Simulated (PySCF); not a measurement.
**Geometry relaxation, with input and output: Si₂H₆O₂**

- system: Si₂H₆O₂
- method: PBE0-D3(BJ)/def2-SVPD geometry optimisation, gas phase (PySCF 2.14.0)

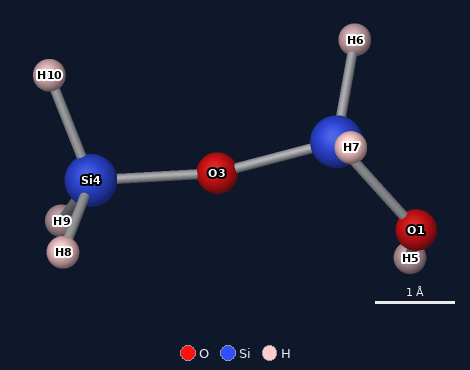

The starting structure (ball-and-stick view, seen at an oblique angle; atoms are numbered from 1 in the order of the input).

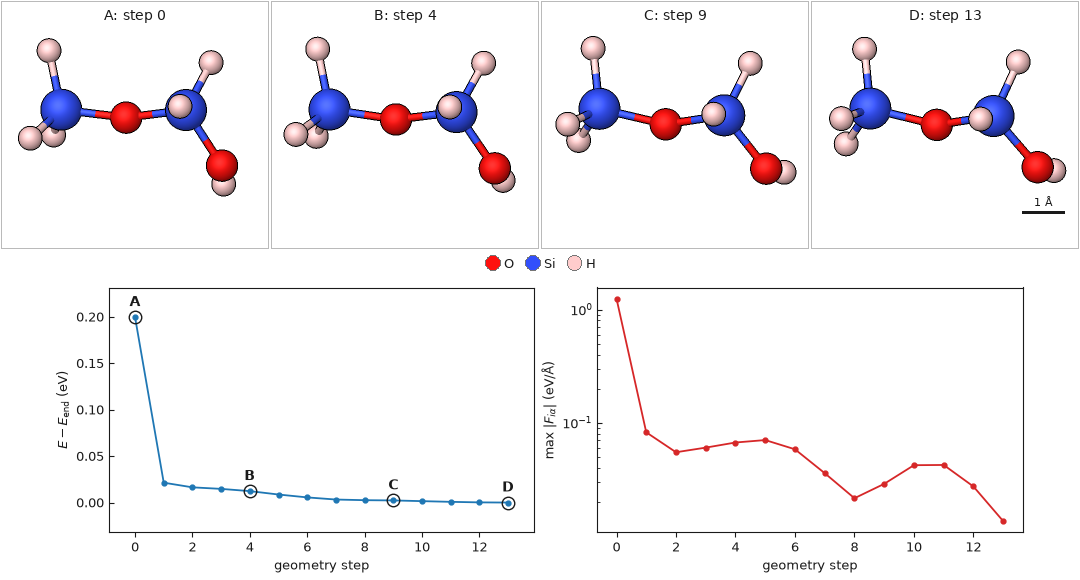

Frames of the relaxation (ball-and-stick view, seen at a tilt) above the curves, on which the letters mark them (steps are counted from 0).

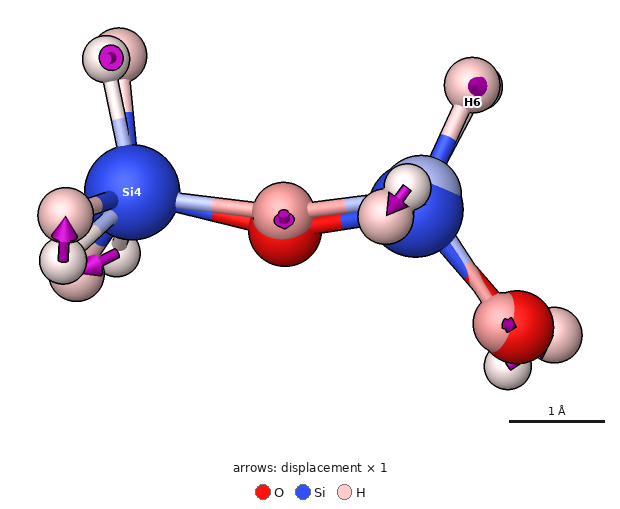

Start (faint) and end (solid) with the displacements as pink arrows, at true length (ball-and-stick view, seen at a tilt). The two geometries are laid on each other by the best rigid fit. The largest move after the best rigid fit is that of H5, 0.60 Å. By element the largest moves are H 0.60 Å, O 0.26 Å, Si 0.16 Å. Among the contacts that change: O3–Si4 1.615 → 1.665 Å, O1–Si2 1.619 → 1.662 Å, Si2–H7 1.452 → 1.485 Å, Si2–H6 1.460 → 1.491 Å. Among the angles that change: Si2–O3–Si4 160.2° → 144.9°, H6–Si2–H7 116.4° → 112.4°, O3–Si4–H9 104.4° → 107.8°. Over 13 geometry steps the energy falls by 0.200 eV. Largest force component: 1.2 eV/Å at the start, 0.013 eV/Å at the end. (Atoms are counted from 1 in the order of the input.)

These pictures come from the run below.

**The input**
```
{"job": {"xc": "PBE0", "basis": "def2-SVPD", "d3": "d3bj", "grid": 2, "kind": "geom"}, "charge": 0, "multiplicity": 1}
O     -0.758741     1.319658    -1.910111
Si     0.292252     1.162868    -0.689055
O     -0.079142    -0.161325     0.172396
Si     0.094505    -1.442528     1.140019
H     -1.696237     1.196992    -1.785667
H      0.198860     2.273833     0.252859
H      1.567543     0.990569    -1.360999
H      0.771884    -2.488921     0.376496
H     -1.273372    -1.813129     1.500008
H      0.882449    -1.038018     2.304052
```

The first line tells a small driver script what to run in PySCF; the rest is the geometry in Å.

Launched with:
```bash
OMP_NUM_THREADS=1 python <driver script> task.json out
```

**The program's output**
```
step   0  E = -732.45706756  max force = 0.024266
step   1  E = -732.46361538  max force = 0.001598
step   2  E = -732.46379954  max force = 0.001065
step   3  E = -732.46386058  max force = 0.001170
step   4  E = -732.46394955  max force = 0.001299
step   5  E = -732.46408388  max force = 0.001365
step   6  E = -732.46419787  max force = 0.001131
step   7  E = -732.46428205  max force = 0.000697
step   8  E = -732.46430772  max force = 0.000417
step   9  E = -732.46431749  max force = 0.000561
step  10  E = -732.46434573  max force = 0.000819
step  11  E = -732.46437325  max force = 0.000822
step  12  E = -732.46439467  max force = 0.000531
step  13  E = -732.46440167  max force = 0.000263
optimisation converged
```

**Trajectory as extended XYZ (Å, eV, eV/Å), 11 of the 14 frames kept, from step=0 to step=13**
```
10
Properties=species:S:1:pos:R:3:forces:R:3 step=0 energy=-19931.17201
O    -0.7587    1.3197   -1.9101   -0.7650   0.2417  -1.2478
Si    0.2923    1.1629   -0.6891    0.3295   0.0371   0.4233
O    -0.0791   -0.1613    0.1724   -0.2613   0.4859  -0.4336
Si    0.0945   -1.4425    1.1400   -0.0465  -0.4448   0.3194
H    -1.6962    1.1970   -1.7857   -0.2478   0.0338   0.0657
H     0.1989    2.2738    0.2529    0.1345   0.5727   0.2850
H     1.5675    0.9906   -1.3610    0.7119   0.0904  -0.1704
H     0.7719   -2.4889    0.3765    0.2663  -0.5772  -0.1283
H    -1.2734   -1.8131    1.5000   -0.4182  -0.4080   0.3297
H     0.8824   -1.0380    2.3041    0.2966  -0.0317   0.5570
10
Properties=species:S:1:pos:R:3:forces:R:3 step=1 energy=-19931.35018
O    -0.7746    1.3790   -1.9714    0.0725  -0.0645   0.0162
Si    0.3066    1.1917   -0.7197    0.0449   0.0572   0.0450
O    -0.0513   -0.1601    0.1593   -0.0454  -0.0822   0.0658
Si    0.1193   -1.4833    1.1517    0.0398   0.0226  -0.0017
H    -1.7142    1.3778   -1.7781   -0.0079   0.0319   0.0188
H     0.2632    2.3678    0.1970   -0.0611  -0.0606   0.0189
H     1.6437    1.0757   -1.3568   -0.0464  -0.0556  -0.0437
H     0.8149   -2.5870    0.4250   -0.0019   0.0585  -0.0183
H    -1.2298   -1.9584    1.5797    0.0127   0.0721  -0.0585
H     0.9116   -1.1160    2.3638   -0.0071   0.0206  -0.0425
10
Properties=species:S:1:pos:R:3:forces:R:3 step=3 energy=-19931.35686
O    -0.7751    1.3760   -1.9655   -0.0160  -0.0317  -0.0126
Si    0.3033    1.1802   -0.7154    0.0420   0.0060  -0.0067
O    -0.0639   -0.1677    0.1605   -0.0602   0.0152  -0.0047
Si    0.1270   -1.4809    1.1529    0.0238  -0.0071  -0.0040
H    -1.7127    1.4132   -1.7650    0.0015   0.0324   0.0027
H     0.2561    2.3431    0.2140   -0.0031   0.0042   0.0042
H     1.6265    1.0345   -1.3722    0.0021   0.0078  -0.0004
H     0.8483   -2.5617    0.4214    0.0076  -0.0092   0.0059
H    -1.2258   -1.9578    1.5554   -0.0007  -0.0121   0.0070
H     0.9058   -1.0919    2.3645    0.0029  -0.0055   0.0086
10
Properties=species:S:1:pos:R:3:forces:R:3 step=4 energy=-19931.35928
O    -0.7835    1.3833   -1.9643   -0.0388  -0.0250  -0.0026
Si    0.2957    1.1667   -0.7183    0.0209  -0.0133  -0.0252
O    -0.0853   -0.1781    0.1568   -0.0668   0.0317  -0.0262
Si    0.1337   -1.4819    1.1547    0.0318  -0.0215   0.0043
H    -1.7153    1.4787   -1.7555    0.0069   0.0262  -0.0034
H     0.2600    2.3236    0.2184    0.0260   0.0219  -0.0061
H     1.6085    0.9962   -1.3894    0.0193   0.0287   0.0220
H     0.8946   -2.5425    0.4338    0.0008  -0.0176   0.0065
H    -1.2110   -1.9905    1.5432    0.0024  -0.0260   0.0156
H     0.8920   -1.0683    2.3712   -0.0025  -0.0052   0.0152
10
Properties=species:S:1:pos:R:3:forces:R:3 step=5 energy=-19931.36293
O    -0.8069    1.3978   -1.9593   -0.0516  -0.0087   0.0152
Si    0.2777    1.1387   -0.7260   -0.0125  -0.0326  -0.0448
O    -0.1315   -0.1998    0.1482   -0.0702   0.0440  -0.0426
Si    0.1466   -1.4839    1.1575    0.0422  -0.0343   0.0170
H    -1.7157    1.6104   -1.7357    0.0100   0.0082  -0.0081
H     0.2776    2.2886    0.2198    0.0550   0.0357  -0.0181
H     1.5715    0.9239   -1.4203    0.0385   0.0426   0.0437
H     0.9857   -2.5002    0.4591   -0.0071  -0.0205   0.0027
H    -1.1743   -2.0659    1.5223    0.0061  -0.0326   0.0186
H     0.8587   -1.0223    2.3851   -0.0104  -0.0017   0.0164
10
Properties=species:S:1:pos:R:3:forces:R:3 step=6 energy=-19931.36603
O    -0.8376    1.4103   -1.9503   -0.0354   0.0060   0.0220
Si    0.2570    1.1103   -0.7349   -0.0302  -0.0341  -0.0457
O    -0.1805   -0.2212    0.1398   -0.0582   0.0446  -0.0345
Si    0.1589   -1.4846    1.1595    0.0405  -0.0344   0.0198
H    -1.7099    1.7336   -1.7145    0.0049  -0.0107  -0.0049
H     0.3048    2.2579    0.2133    0.0559   0.0299  -0.0211
H     1.5341    0.8558   -1.4466    0.0380   0.0348   0.0435
H     1.0720   -2.4504    0.4818   -0.0091  -0.0140  -0.0012
H    -1.1295   -2.1463    1.5041    0.0067  -0.0238   0.0122
H     0.8200   -0.9783    2.3984   -0.0132   0.0015   0.0099
10
Properties=species:S:1:pos:R:3:forces:R:3 step=8 energy=-19931.36902
O    -0.8726    1.4137   -1.9376    0.0161   0.0101   0.0000
Si    0.2402    1.0898   -0.7455    0.0024  -0.0124  -0.0077
O    -0.2214   -0.2329    0.1336   -0.0215   0.0164   0.0212
Si    0.1677   -1.4810    1.1606    0.0121  -0.0069  -0.0070
H    -1.7145    1.8001   -1.6882   -0.0080  -0.0141   0.0036
H     0.3496    2.2455    0.1897    0.0017  -0.0018  -0.0011
H     1.5114    0.8099   -1.4595   -0.0028  -0.0019  -0.0038
H     1.1369   -2.4015    0.4971    0.0017   0.0048   0.0003
H    -1.0861   -2.2146    1.4886    0.0002   0.0034  -0.0042
H     0.7782   -0.9418    2.4117   -0.0018   0.0025  -0.0013
10
Properties=species:S:1:pos:R:3:forces:R:3 step=9 energy=-19931.36929
O    -0.8776    1.4127   -1.9356    0.0146   0.0142  -0.0060
Si    0.2386    1.0874   -0.7475    0.0134  -0.0070  -0.0047
O    -0.2268   -0.2322    0.1343   -0.0160   0.0113   0.0288
Si    0.1694   -1.4783    1.1617    0.0058  -0.0036  -0.0108
H    -1.7193    1.7975   -1.6827   -0.0082  -0.0131   0.0024
H     0.3589    2.2446    0.1845   -0.0069  -0.0041   0.0019
H     1.5076    0.8030   -1.4637   -0.0073  -0.0075  -0.0089
H     1.1468   -2.3910    0.4995    0.0044   0.0048   0.0018
H    -1.0797   -2.2217    1.4852   -0.0004   0.0036  -0.0037
H     0.7715   -0.9350    2.4149    0.0007   0.0014  -0.0009
10
Properties=species:S:1:pos:R:3:forces:R:3 step=10 energy=-19931.37006
O    -0.8943    1.4109   -1.9302    0.0051   0.0230  -0.0181
Si    0.2326    1.0783   -0.7552    0.0359   0.0066  -0.0021
O    -0.2457   -0.2285    0.1391   -0.0017  -0.0013   0.0421
Si    0.1762   -1.4671    1.1668   -0.0092   0.0019  -0.0185
H    -1.7370    1.7853   -1.6653   -0.0062  -0.0095  -0.0011
H     0.3891    2.2390    0.1671   -0.0234  -0.0056   0.0066
H     1.4903    0.7738   -1.4834   -0.0151  -0.0180  -0.0157
H     1.1848   -2.3490    0.5101    0.0096   0.0029   0.0056
H    -1.0554   -2.2455    1.4740   -0.0006   0.0012  -0.0003
H     0.7488   -0.9102    2.4276    0.0056  -0.0012   0.0014
10
Properties=species:S:1:pos:R:3:forces:R:3 step=12 energy=-19931.37139
O    -0.9301    1.4106   -1.9239   -0.0105   0.0096  -0.0122
Si    0.2162    1.0557   -0.7751    0.0234   0.0110  -0.0072
O    -0.2869   -0.2162    0.1586    0.0152  -0.0067   0.0273
Si    0.1956   -1.4369    1.1835   -0.0164   0.0022  -0.0135
H    -1.7784    1.7547   -1.6361    0.0014   0.0016  -0.0035
H     0.4451    2.2224    0.1243   -0.0178  -0.0001   0.0028
H     1.4374    0.6907   -1.5373   -0.0079  -0.0115  -0.0051
H     1.2771   -2.2401    0.5415    0.0069  -0.0011   0.0046
H    -0.9890   -2.2971    1.4535    0.0015  -0.0039   0.0038
H     0.7024   -0.8568    2.4617    0.0041  -0.0011   0.0030
10
Properties=species:S:1:pos:R:3:forces:R:3 step=13 energy=-19931.37158
O    -0.9366    1.4101   -1.9250   -0.0064  -0.0031  -0.0027
Si    0.2123    1.0515   -0.7792    0.0016   0.0016  -0.0068
O    -0.2918   -0.2146    0.1632    0.0131   0.0018   0.0135
Si    0.2001   -1.4319    1.1877   -0.0078  -0.0003  -0.0075
H    -1.7841    1.7544   -1.6351    0.0023   0.0036  -0.0017
H     0.4480    2.2199    0.1158   -0.0058   0.0009  -0.0006
H     1.4258    0.6741   -1.5474   -0.0012  -0.0020   0.0003
H     1.2937   -2.2219    0.5493    0.0024  -0.0007   0.0019
H    -0.9755   -2.3058    1.4530    0.0015  -0.0022   0.0017
H     0.6974   -0.8488    2.4684    0.0003   0.0005   0.0017
```

**Results in brief**

```csv
quantity,value
outcome,converged
total energy,−732.464402 hartree
dipole moment,1.16 D
point group,C1
hardware,"1 CPU thread, shared host"
wall time,1.8 min
peak memory,0.61 GiB
```

Hardware used: one thread of Arm Neoverse V2. The machine was shared with other jobs.
